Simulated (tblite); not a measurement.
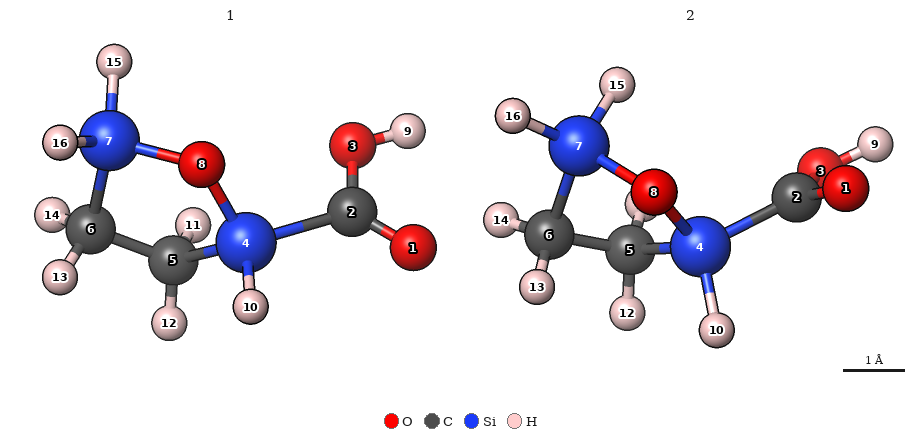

Two geometries of C3H8O3Si2, drawn at one scale. One is the start of a relaxation, the other its converged end. The picture is a ball-and-stick view, seen from a free direction.

Level of theory: tblite 0.8.0, GFN2-xTB geometry optimisation, gas phase. 

Question: Which of the two is the end point?

Answer: Structure 1 is the relaxed one. The atom that moves furthest after the best rigid fit is O1 (1.35 Å). By element the largest moves are O 1.35 Å, H 0.82 Å, C 0.36 Å, Si 0.19 Å. Near-neighbour distances that change, for instance: Si4–O8 1.734 → 1.632 Å, O1–C2 1.291 → 1.205 Å, Si7–O8 1.733 → 1.648 Å, C2–Si4 1.825 → 1.909 Å. Bond angles that change, for instance: Si4–O8–Si7 98.8° → 119.4°, O3–C2–Si4 124.9° → 113.0°, H13–C6–H14 115.3° → 106.4°. Groups turn about C2–Si4 by about 70°. Over 123 geometry steps the energy falls by 142.1 kJ/mol.

Timing: the GFN2-xTB geometry optimisation behind this (16 atoms in its input) took 0.77 s of wall time on one thread of Arm Neoverse V2, with a peak memory of 0.18 GiB. The host was shared with other jobs.
